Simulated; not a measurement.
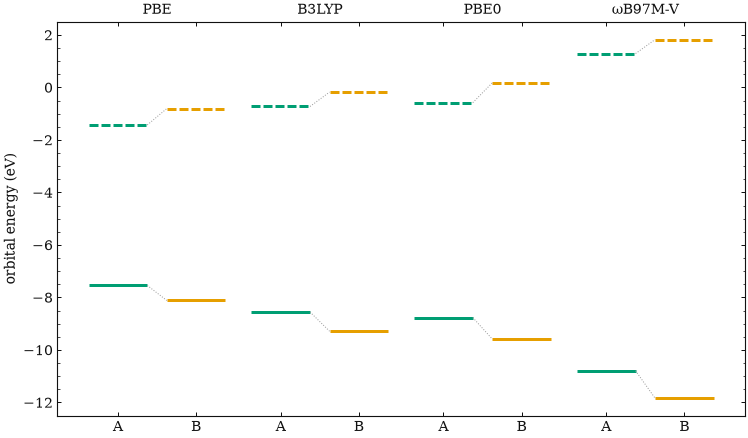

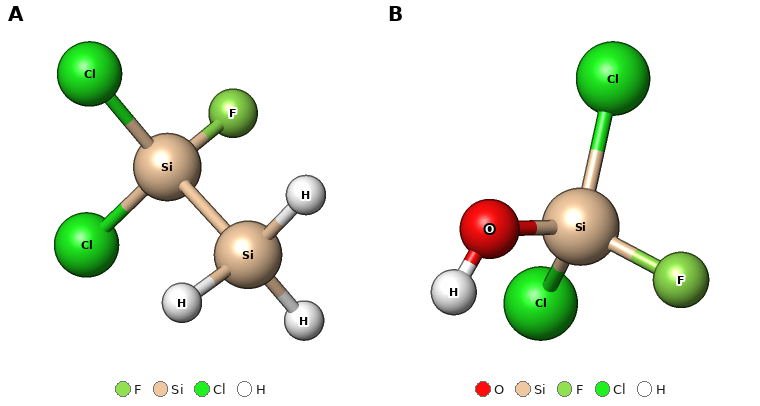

One change: A, Si₂H₃Cl₂F (SMILES F[Si]([SiH3])(Cl)Cl), becomes B, SiHOCl₂F (SMILES O[Si](F)(Cl)Cl). SiH₃ on Si is replaced by OH. HOMO (solid) and LUMO (dashed) computed in def2-TZVPP at PBE0-D4/def2-TZVP geometries, both minima by their frequencies, gas phase. Empty levels above zero depend strongly on the basis.

> What does the change do to HOMO and LUMO?

PBE: the HOMO falls by 0.57 eV, the LUMO rises by 0.62 eV, and the separation goes from 6.11 to 7.31 eV. B3LYP: the HOMO falls by 0.73 eV, the LUMO rises by 0.55 eV, and the separation goes from 7.83 to 9.11 eV. PBE0: the HOMO falls by 0.82 eV, the LUMO rises by 0.76 eV, and the separation goes from 8.19 to 9.77 eV. ωB97M-V: the HOMO falls by 1.04 eV, the LUMO rises by 0.53 eV, and the separation goes from 12.08 to 13.66 eV.

> Do the functionals agree on the effect?

They agree on the direction for both levels; the HOMO shift lies between −1.04 and −0.57 eV and the LUMO shift between 0.53 and 0.76 eV, while the separations themselves differ by up to 6.4 eV between functionals.
